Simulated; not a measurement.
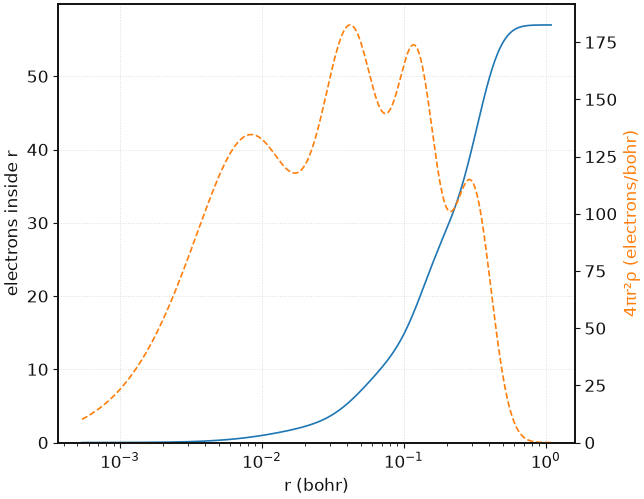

The neptunium ion Np³⁶⁺ in the configuration [Kr] 4d10 4f11 (high spin). Method: scalar-relativistic Kohn-Sham, PBE, spin-polarised, spherical densities, finite nucleus; computed with the in-house radial solver.

The plot shows the number of electrons inside radius r (solid) and the radial density 4πr²ρ (dashed).

### Read the plot.

The count levels off at 57 electrons. Half of them lie within 0.194 bohr, 90 % within 0.424 bohr and 99 % within 0.610 bohr. The radial density has minima at 0.0171, 0.0743 and 0.214 bohr, where the count stands at 1.8, 10.9 and 30.5; these part the shells that the density resolves.

Timing: the run behind this needed 0.18 s on one thread (processor not recorded).
